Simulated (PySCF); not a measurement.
# C$_{5}$H$_{7}$FOSi: what the fields show

Input

```
{"job": {"kind": "nmr", "xc": "PBE0", "basis": "pcSseg-1"}, "charge": 0, "multiplicity": 1}
C     -1.209436     0.822160     1.771927
C     -0.855706     0.284575     0.616874
C     -1.531875    -0.856198    -0.117135
C     -0.563288    -0.955413    -1.286303
O     -0.577208    -1.722449    -2.209541
Si     0.521673     0.538938    -0.671105
C      2.313728     0.098860    -0.138651
F      2.909173     1.200810     0.442441
H     -0.654026     1.634122     2.209969
H     -2.066649     0.474561     2.329673
H     -1.594891    -1.782795     0.455332
H     -2.539526    -0.614357    -0.459208
H      0.542502     1.764313    -1.465088
H      2.942714    -0.176379    -0.989431
H      2.358402    -0.702757     0.603436
```

Run with:

```sh
OMP_NUM_THREADS=1 python probes_run.py task.json out
```

Geometry: GFN2-xTB.

Computed with PBE0/pcSseg-1, SCF density, gas phase, non-relativistic in PySCF.

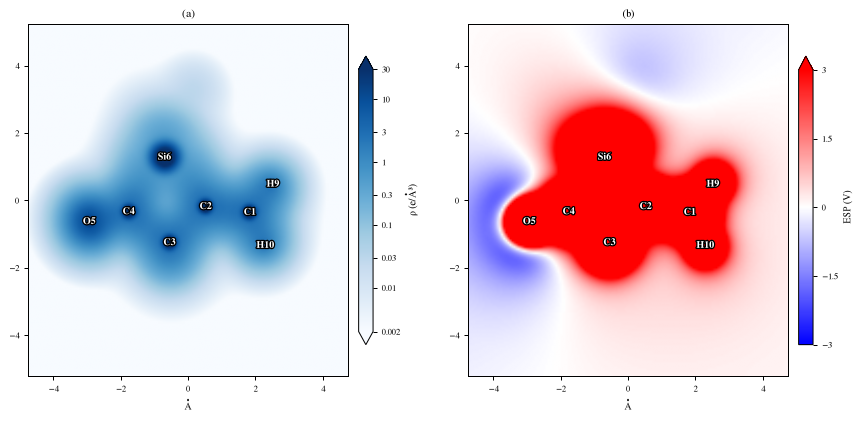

Figure 1. (a) total electron density; (b) electrostatic potential on the plane of atoms C1, C2 and Si6.

Describe what can be read from this map.

Answer.
- The plane passes through C, O, Si and H nuclei.
- C–O (1.20 Å): ρ is about 3.4 e/Å³ halfway.
- C–C (1.32 Å): the density is about 2.3 e/Å³ at the midpoint.
- C–Si (1.90 Å): the density is about 0.9 e/Å³ at the midpoint.
- C–H (1.08 Å): the density is about 2 e/Å³ at the midpoint.
- C–C (1.52 Å): ρ at the midpoint is about 1.7 e/Å³.
- In this plane, outside the dense part of the molecule, the potential is most negative (−1.8 V) near O5.

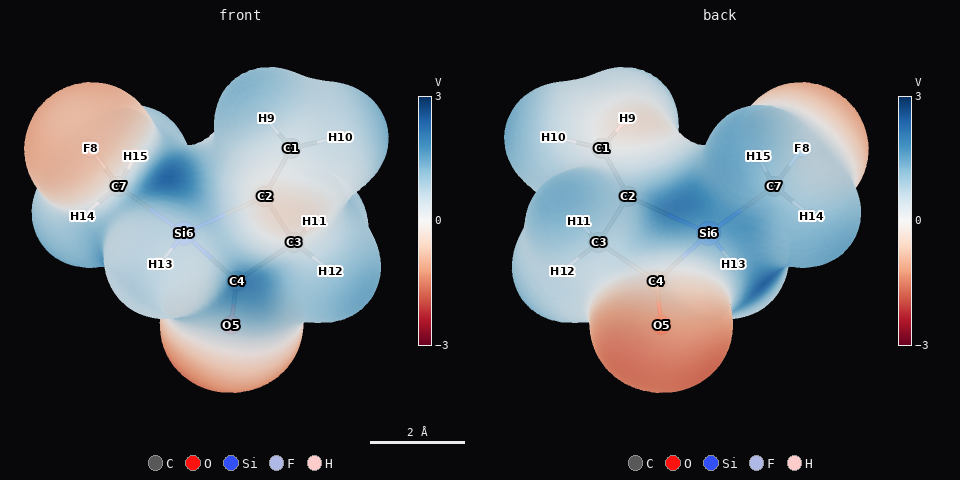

Figure 2. The molecular electrostatic potential painted on the density surface at 0.004 e/bohr³, seen from the front and from behind; red is negative and blue positive.

Describe the electrostatic potential map.

Answer. The most negative region (about −1.7 V) lies over O5, the most positive (about +2.3 V) over Si6. O5 is a likely acceptor of a hydrogen bond.

What dipole moment does the calculation give?

Answer. Its dipole moment is 1.77 D.

The PBE0/pcSseg-1 NMR shielding run behind this (15 atoms in its input) took 55 s on one thread of Intel Xeon at 2.7 GHz, with a peak memory of 0.81 GiB. The host was shared, so the time is rough.
